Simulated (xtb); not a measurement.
# C3H5F (allyl fluoride): GFN1-xTB

We compute a structure relaxation of C3H5F (allyl fluoride). 

The results are computed with xtb 6.7.1 later snapshot.

1 further run of the same task is left out (set aside as unsound or not needed).

## (1) The system as given

C3H5F: 9 atoms, total charge 0, spin state singlet. As SMILES, `C=CCF`. All atoms were displaced at random from a relaxed shape. The run starts from this shape.

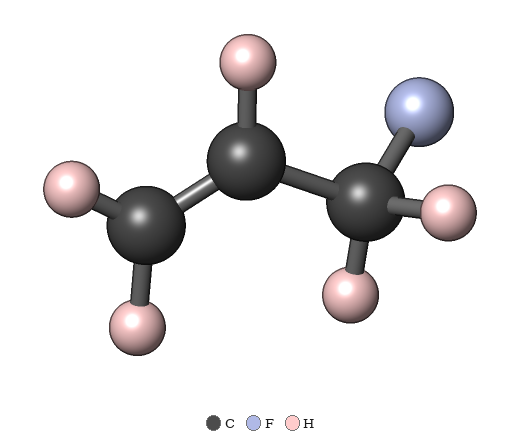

The structure, seen from a chosen angle (carbon dark grey, fluorine light blue, hydrogen pink).

## (2) A geometry optimisation at GFN1-xTB

The input, xcontrol:

```
$opt
   hessian=lindh-d2
$end
```

The input, geom.xyz:

```xyz
9

C     -0.565350     1.109460    -0.608270
C      0.358420     0.301940    -0.348740
C      0.157020    -0.852260     0.617390
F      0.430910    -2.174980     0.109940
H     -0.349900     1.815240    -1.280630
H     -1.588550     1.171140    -0.043370
H      1.281130     0.246500    -0.957860
H      0.968760    -0.731500     1.490880
H     -0.823120    -0.770940     1.072850
```

Run with:

```console
$ xtb geom.xyz -I xcontrol --gfn 1 -c 0 -o tight --parallel 1 > out.txt 2> xtb.err
```

The log of the run:

```text
* xtb version 6.7.1
[...]
          :  # basis functions                  26          :
[...]
          :  # electrons                        24          :
[...]
          :  Hamiltonian                  GFN1-xTB          :
[...]
          :  net charge                          0          :
          :  unpaired electrons                  0          :
[...]
   *** convergence criteria satisfied after 10 iterations ***
[...]
   *** GEOMETRY OPTIMIZATION CONVERGED AFTER 18 ITERATIONS ***
[...]
   *** convergence criteria satisfied after 3 iterations ***
[...]
         ::                     SUMMARY                     ::
         :::::::::::::::::::::::::::::::::::::::::::::::::::::
         :: total energy             -14.145004482451 Eh    ::
         :: gradient norm              0.000626513366 Eh/a0 ::
         :: HOMO-LUMO gap              5.322859747155 eV    ::
         ::.................................................::
         :: SCC energy               -14.298348021719 Eh    ::
         :: -> electrostatic           0.021196611395 Eh    ::
         :: repulsion energy           0.155411952592 Eh    ::
         :: dispersion energy         -0.002068413323 Eh    ::
         :: halogen bond corr.         0.000000000000 Eh    ::
         :: add. restraining           0.000000000000 Eh    ::
         :: total charge              -0.000000000000 e     ::
         :::::::::::::::::::::::::::::::::::::::::::::::::::::
[...]
        12        2.0000           -0.4526186             -12.3164 (HOMO)
        13                         -0.2570071              -6.9935 (LUMO)
[...]
     #   Z sym  total        # sym  WBO       # sym  WBO       # sym  WBO
 ---------------------------------------------------------------------------
     1   6      3.996 --     2      1.985     6      0.979     5      0.978
     2   6      3.993 --     1      1.985     3      1.015     7      0.969
     3   6      3.879 --     2      1.015     9      0.969     8      0.960
                             4      0.907
     4   9      0.995 --     3      0.907
     5   1      1.005 --     1      0.978
     6   1      1.002 --     1      0.979
     7   1      1.002 --     2      0.969
     8   1      1.020 --     3      0.960
     9   1      1.018 --     3      0.969
 ---------------------------------------------------------------------------
[...]
          | TOTAL ENERGY              -14.145004482451 Eh   |
          | GRADIENT NORM               0.000626513366 Eh/α |
          | HOMO-LUMO GAP               5.322859747155 eV   |
           -------------------------------------------------
[...]
```

Standard error:

```text
normal termination of xtb
```

It also wrote xtbopt.xyz:

```text
9
 energy: -14.145004482451 gnorm: 0.000626513366 xtb: 6.7.1
C           -0.52923837103950        1.19668241017858       -0.55317354677248
C            0.29493202368197        0.17142470725383       -0.41780720130517
C            0.16802563358246       -0.86998033015684        0.65092786001246
F            0.71570265028804       -2.04457373244924        0.20789115800959
H           -0.39292947101417        1.94007608861062       -1.32660552341160
H           -1.37617922395617        1.35007847460789        0.10438271648919
H            1.13980123687735        0.02941538963497       -1.08441433417747
H            0.72503830857532       -0.58247315639853        1.55365520574546
H           -0.87583278699540       -1.07604985128131        0.91733366540998
```

It took 0.091 s on 1 thread of Arm Neoverse V1, shared host.

The path in brief:

```tsv
step	energy from the first frame kept (eV)
0	0.0000
1	-0.7547
2	-0.8191
3	-0.8341
4	-0.8381
5	-0.8417
6	-0.8432
7	-0.8442
8	-0.8452
9	-0.8460
10	-0.8470
11	-0.8475
12	-0.8485
13	-0.8492
14	-0.8494
15	-0.8495
16	-0.8496
17	-0.8496
```

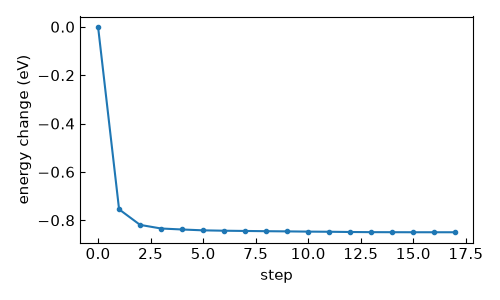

Energy along the run.

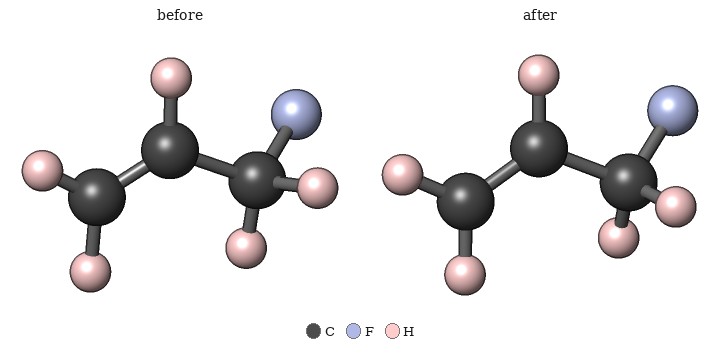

Before and after, at one scale.

After the run. Bond lengths: C1–C2 1.322 Å, C2–C3 1.498 Å, C3–F4 1.370 Å, C1–H5 1.081 Å, C1–H6 1.083 Å, C2–H7 1.086 Å, C3–H8 1.099 Å, C3–H9 1.097 Å. Some angles: C1–C2–C3 124.0°, C2–C3–F4 109.4°, C1–C2–H7 121.6°, C3–C2–H7 114.4°, C2–C1–H5 121.8°, C2–C1–H6 122.3°, C2–C3–H8 111.2°, C2–C3–H9 112.6°, F4–C3–H8 106.7°, F4–C3–H9 107.3°.

## (3) What came out

At GFN1-xTB:

```
               quantity         value
total energy at the end  -14.14500 Eh
          dipole moment        2.11 D
            HOMO energy     -12.32 eV
            LUMO energy      -6.99 eV
          HOMO–LUMO gap       5.32 eV
      dispersion energy  -5.43 kJ/mol
```

At the final geometry: Bond lengths: C1–C2 1.322 Å, C2–C3 1.498 Å, C3–F4 1.370 Å, C1–H5 1.081 Å, C1–H6 1.083 Å, C2–H7 1.086 Å, C3–H8 1.099 Å, C3–H9 1.097 Å. Some angles: C1–C2–C3 124.0°, C2–C3–F4 109.4°, C1–C2–H7 121.6°, C3–C2–H7 114.4°, C2–C1–H5 121.8°, C2–C1–H6 122.3°, C2–C3–H8 111.2°, C2–C3–H9 112.6°, F4–C3–H8 106.7°, F4–C3–H9 107.3°. The optimisation took 18 steps and changed the energy by -0.850 eV. Mulliken charges run from -0.29 on F4 to +0.21 on C3.
